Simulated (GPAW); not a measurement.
# Eigenchannels: B chain with an Ag atom on top of one atom

The transmission of a B chain with an Ag atom on top of one atom is taken apart here into eigenchannels, independent ways through the junction (PBE in GPAW, DZP basis). They are numbered by size at each energy, so that one number can stand for different waves at different energies. The atoms stand where they were built, without relaxation. Both spins are treated alike.

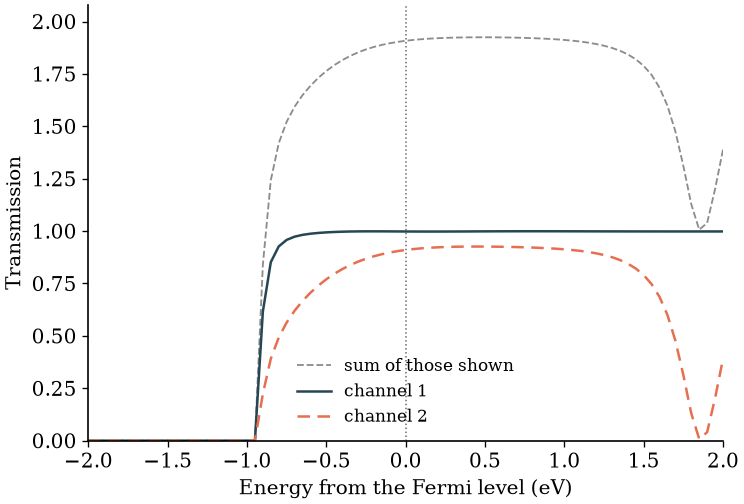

At the Fermi level channel 1, channel 2 and channel 3 pass 1.00, 0.91 and 0.00 of an electron wave for each spin. The leads are straight, evenly spaced chains, which a free chain of such atoms needn't be.

Unless a measurement is named, the values are calculated.

The run (GPAW, transmission, PBE, LCAO, AgB13, 14 atoms, k-mesh 1×1×4, basis dzp, transverse mesh 1×1) took 39 s on 1 thread of Arm Neoverse V1, shared host.
